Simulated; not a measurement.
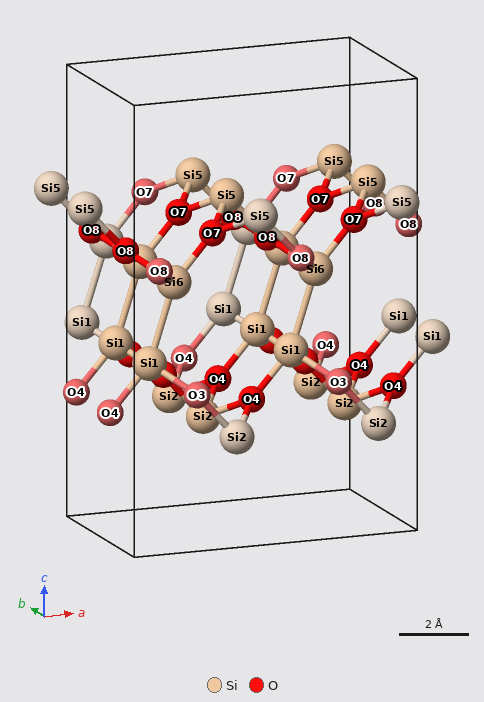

*The structure (ball-and-stick view of the 2 × 2 repeat of the cell, with the vacuum cut short, seen slightly off an axis; neighbours outside the cell are drawn fainter; atoms are numbered from 1 in the order of the input).*

Single-point calculation, with input and output: SiO

- system: SiO (slab, 8 atoms in the cell)
- method: DFT, PBE, dispersion d3bj, plane waves, PAW

Figures and captions count atoms from 1; the log counts them from 0 in places.

### Input
```yaml
crystal:
  lattice:
    - [4.4361084022, 0.0, 0.0]
    - [0.0, 2.6750283363, 0.0]
    - [0.0, 0.0, 41.028203707]
  atoms:
    - { symbol: Si, position: [0.1680210562, 0.25, 0.4711112293] }
    - { symbol: Si, position: [0.6664427998, 0.75, 0.4199694972] }
    - { symbol: O, position: [0.3855846559, 0.75, 0.4534043472] }
    - { symbol: O, position: [0.8897538989, 0.25, 0.4378236269] }
    - { symbol: Si, position: [0.8319789438, 0.75, 0.5800181197] }
    - { symbol: Si, position: [0.3408529613, 0.25, 0.5288798642] }
    - { symbol: O, position: [0.6124141251, 0.25, 0.56224356] }
    - { symbol: O, position: [0.1184510095, 0.75, 0.5465497556] }
  periodic: [true, true, false]
basis:
  ecutwfc: "30 meV"
kpoints:
  mp_grid: { grid: [6, 10, 1] }
hamiltonian:
  xc: pbe
  dispersion: d3bj
scf:
  occupations: { method: gaussian, width: 0.02 }
  max_iter: 75
output:
  forces: true
  eigenvalues: true
  stress: true
```

Hardware: 1 thread of Intel Xeon @ 2.50GHz (Skylake/Cascade Lake), 189 GiB of memory available, shared host.

Command:
```bash
dft run input.yaml --threads 1 --pin off --max-ram 2560MiB --backend cpu --events-out ev --progress --plain --runs-dir out
```

### Log
```
Error: inconsistent input (basis.ecutwfc, kpoints): the smallest per-k basis holds n_pw = 0 plane waves (k-point 1, counted from 0 among those solved) but the deck needs at least 21 band(s) per channel, and no run solves more bands than the smallest per-k basis has plane waves; raise basis.ecutwfc until the smallest per-k basis, which caps the automatic band count, holds at least 21 plane waves
```

### What the run reported

```tsv
quantity	value
outcome	refused by the program
```

### What went wrong

The input was spoiled on purpose: a cutoff in the wrong unit (`basis.ecutwfc`). The program refused the input: “inconsistent input (basis.ecutwfc, kpoints): the smallest per-k basis holds n_pw = 0 plane waves (k-point 1, counted from 0 among those solved) but the deck needs at least 21 band(s) per channel, and no run solves more bands than the smallest per-k basis has plane waves …”

Run time: the run behind this (8 atoms in its input) lasted 0.16 s of wall time on one thread of Intel Xeon at 2.5 GHz (Skylake/Cascade Lake). The machine was shared, so the time is rough. The program was a development build.
